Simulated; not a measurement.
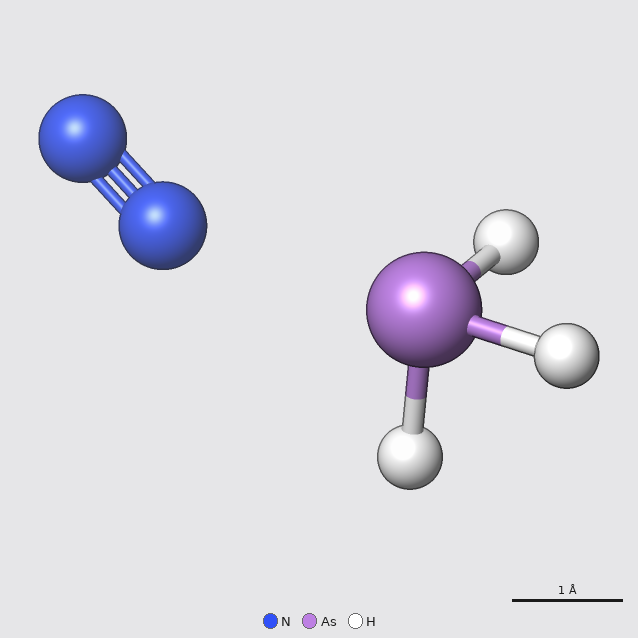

The geometry was computed by an optimisation with PBE0-D4/def2-TZVP.

Identify the structure.

It has 6 atoms: 1 arsenic, 3 hydrogen and 2 nitrogen (AsH₃N₂). As SMILES it reads `N#N.[AsH3]`. Judged by distances it falls into 2 fragments: N2, AsH3. It has no ring. Coordination: 1 As trigonal pyramidal.

Cost: the PBE0-D4/def2-TZVP relaxation behind this (6 atoms in its input) needed 28 s of wall time on 2 threads (processor not recorded). The program was a development build.
